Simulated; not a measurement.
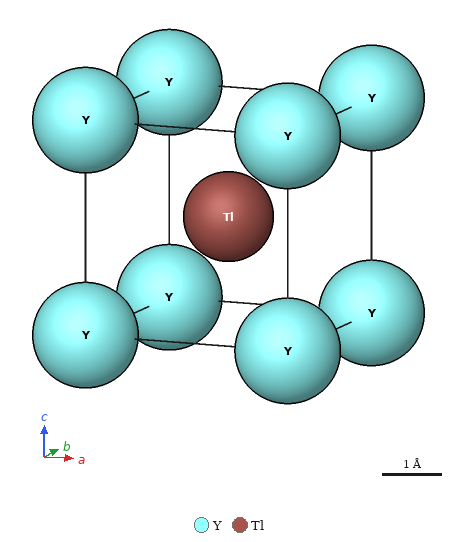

*The input geometry (spheres-only view of the cell of the calculation, seen slightly off an axis).*

## YTl: single-point calculation

YTl (Pm-3m, 2 atoms in the cell), computed with DFT PBE, scalar-relativistic, plane waves, PAW, no spin polarisation.

## Input file
```yaml
crystal:
  lattice:
    - [3.7634625095, 0.0, 0.0]
    - [0.0, 3.7634625095, 0.0]
    - [0.0, 0.0, 3.7634625095]
  atoms:
    - { symbol: "Y", position: [0.0, 0.0, 0.0] }
    - { symbol: Tl, position: [0.5, 0.5, 0.5] }
basis:
  ecutwfc: 420
  ecutrho_ratio: 4
kpoints:
  mp_grid: { grid: [10, 10, 10] }
hamiltonian:
  xc: pbe
scf:
  occupations: { method: gaussian, width: 0.05 }
output:
  forces: true
  stress: true
  eigenvalues: true
```

Hardware: 8 threads of Arm Neoverse V2, 24 GiB of memory available, shared host.

Run as:
```bash
dft run input.yaml --threads 8 --pin off --max-ram 15360MiB --backend cpu --events-out ev --progress --plain --runs-dir out
```

## Log
```
Engine: dft, aarch64-unknown-linux-gnu
Pseudopotentials: kind: paw
Pseudopotential: Y, paw, valence charge 11, recommended cutoff 420 eV (normal), Y.paw
Pseudopotential: Tl, paw, valence charge 13, recommended cutoff 420 eV (normal), Tl.paw
Functional definition: PBE
  parameter kappa = 0.804
  parameter beta = 0.06672455060314922
  exchange = pbe_x(kappa = kappa, mu = beta*pi^2/3)
  correlation = pbe_c(beta = beta)
Crystal: 2 atoms, lattice volume = 53.304 Å³
Basis set: ecut = 420 eV, 1021 PW (Γ), exchange–correlation on 54×54×54 points (8 copies of the dense FFT grid, shifted against one another)
Bands: 16, of which v1, the nominal top of the filled ones, is band 12 counted from 1 (11 counted from 0)
Symmetry: 48 space group operations
Space group: Pm-3m (ITA 221), of the structure as read, at distance tolerance 3.8e-5 Å
k-points: 56 of 1000
Non-local potential: Y, projectors of the file, l = 0: 3, l = 1: 2, l = 2: 2, l = 3: 1
Non-local potential: Tl, projectors of the file, l = 0: 2, l = 1: 2, l = 2: 2, l = 3: 1
PAW form: soft (Blöchl's): semilocal exchange-correlation on the pseudo side does not see the compensation charge
PAW one-centre angular grid: Y, 590 points (default); XC on 64 Gauss nodes
PAW one-centre angular grid: Tl, 590 points (default); XC on 64 Gauss nodes
Initial density: superposition of atomic densities (neutral atoms: chi_scale 0, normalization atom), corrected by the library's trained network
Initial wavefunctions: pseudopotential atomic-orbital guess
Functional: x = pbe(κ = 0.804, μ = 0.2195149727645171), c = pbe(β = 0.06672455060314922)
SCF iter   1: F=—  HF=-15293.569620 eV  |F-HF|=—  |Δ(HF+E_count)|=         —  Δρ=2.24e-3  dr2=6.73e-3  ethr=1.77e-3  ⟨swp⟩=5.8  Hψ=4054  notcnv=0
preconditioner: auto → Kerker (q_TF=auto, 2.389 Å⁻¹)  [metal: Δε(μ)=0.014 eV  Ē_g=14.477 eV  σ=0.050 eV  W_gap=0.16  n_scr=18 (ndim 8)  ℏωp=23.9 eV  f_vac=0.000  D(μ)=1.75/eV (n_scr^D=18)]
SCF iter   2: F=—  HF=-15293.567436 eV  |F-HF|=—  |Δ(HF+E_count)|=   2.18e-3  Δρ=1.20e-3  dr2=1.94e-3  ethr=2.80e-5  ⟨swp⟩=2.0  Hψ=1585  notcnv=0
SCF iter   3: F=—  HF=-15293.566882 eV  |F-HF|=—  |Δ(HF+E_count)|=   5.54e-4  Δρ=2.47e-4  dr2=1.76e-5  ethr=8.08e-6  ⟨swp⟩=2.1  Hψ=1449  notcnv=0
SCF iter   4: F=—  HF=-15293.566884 eV  |F-HF|=—  |Δ(HF+E_count)|=   2.04e-6  Δρ=9.46e-5  dr2=3.06e-6  ethr=7.32e-8  ⟨swp⟩=2.2  Hψ=1400  notcnv=0
SCF iter   5: F=—  HF=-15293.566885 eV  |F-HF|=—  |Δ(HF+E_count)|=   6.86e-7  Δρ=1.94e-5  dr2=1.88e-7  ethr=1.28e-8  ⟨swp⟩=1.2  Hψ=1019  notcnv=0
SCF iter   6: F=-15293.566885 eV  HF=-15293.566885 eV  |F-HF|=1.42e-9  |Δ(HF+E_count)|=   7.49e-8  Δρ=3.32e-6  dr2=7.07e-9  ethr=4.17e-10  ⟨swp⟩=4.6  Hψ=3034  notcnv=0
SCF 1 converged in 6 iterations: F = -15293.566885 eV  dr2 = 7.07e-9
  greatest PAW one-centre occupation: 0.993 electrons in one spin orbital (limit 2), on the Y atom at site 0 (counted from 0), in its partial waves of l = 0
SCF converged after 6 iterations
Free energy (F): -15293.566885 eV
Harris-Foulkes:  -15293.566885 eV  (|F-HF|=1.42e-9)
Internal energy: -15293.564810 eV  (E = F + TS)
E sigma→0 (E₀):  -15293.565848 eV
Entropy (-TS):   -0.002075 eV (-1.038 meV/atom)
Fermi energy:    11.940988 eV
--- Per-component energies (eV) ---
  E_band       = -72.494399
  E_kinetic    = 641.591042
  E_local      = -1375.929746  (includes V_loc(G=0)·N_el)
  E_nonlocal   = 365.983796
  E_hartree    = 483.431381
  E_xc         = -404.540168
  E_vxc        = -342.286578  (∫ρ·V_xc dr)
  E_paw        = -12991.210853  (= ΣΔE_a)
  E_vpaw       = -328.713316  (= ΣTr[D̂ρ^β])
  E_aug_tail   = 0.000037  (compensation charges beyond the density's cutoff)
  E_ewald      = -2012.890300
  E_smearing   = -0.002075  (= −TS)
  E_closure    = -0.000000  (closes the sum)
  Σ components = -15293.566885   (vs F -15293.566885, Δ=0.00e0)
--- Forces (eV/Å), atoms counted from 1 ---
  atom   1  Y     -0.00000000    -0.00000000     0.00000000
  atom   2  Tl     0.00000000    -0.00000000     0.00000000
  max |Σ_I F_I| component: 4.31e-29 eV/Å
--- Stress (GPa, compression-positive) ---
        1.936262       0.000000       0.000000
       -0.000000       1.936262       0.000000
        0.000000       0.000000       1.936262
  P = ⅓ Tr σ = 1.9363 GPa (19.363 kbar)
--- Band table (eV; the first three rows and the last of 56) ---
  k-point 0: bands = ["-31.1238", "-11.0463", "-11.0463", "-11.0463", "0.2705", "0.2705", "0.5074", "0.5074", "0.5074", "3.0117", "11.8324", "11.8324", "15.0555", "15.0555", "15.0555", "15.4369"]
  k-point 1: bands = ["-31.1226", "-11.0676", "-11.0450", "-11.0450", "0.2745", "0.2968", "0.5021", "0.5021", "0.5094", "3.1366", "11.6778", "11.8449", "14.3410", "14.3410", "14.4772", "15.4267"]
  k-point 2: bands = ["-31.1195", "-11.1227", "-11.0414", "-11.0414", "0.2849", "0.3652", "0.4883", "0.4883", "0.5145", "3.5022", "10.9004", "11.8785", "13.6082", "13.6082", "14.2238", "15.4001"]
  k-point 55: bands = ["-31.0878", "-11.2065", "-11.2065", "-11.2065", "0.3690", "0.3690", "0.3690", "0.7330", "0.7330", "7.6786", "9.4924", "9.4924", "9.4924", "16.1691", "16.1691", "16.1691"]
```

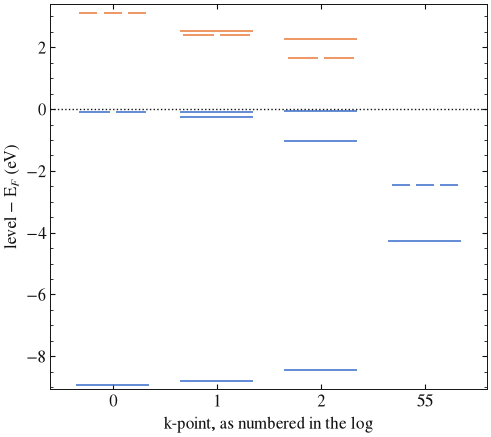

*Kohn–Sham levels near the Fermi level (dotted) at the few k-points that the log prints; levels within 0.02 eV of each other stand side by side.*

The system is metallic on the full mesh.

## Results in brief

```json
{"quantity": "outcome", "value": "converged"}
{"quantity": "space group (tolerance 0.01 Å)", "value": "Pm-3m (221)"}
{"quantity": "electrons treated", "value": "24"}
{"quantity": "free energy", "value": "−15293.5669 eV"}
{"quantity": "Fermi energy", "value": "11.941 eV"}
{"quantity": "gap on the k-point mesh", "value": "none (metallic)"}
{"quantity": "pressure", "value": "1.94 GPa"}
{"quantity": "largest force (length of the vector)", "value": "under 0.001 eV/Å"}
{"quantity": "peak memory", "value": "0.39 GiB"}
```

## Remarks

Spin–orbit coupling is left out, which matters for Tl.

Run time: the PBE single point behind this (2 atoms in its input) took 0.41 s on 8 threads of Arm Neoverse V2. The machine was shared, so the time is rough. The program was a development build.
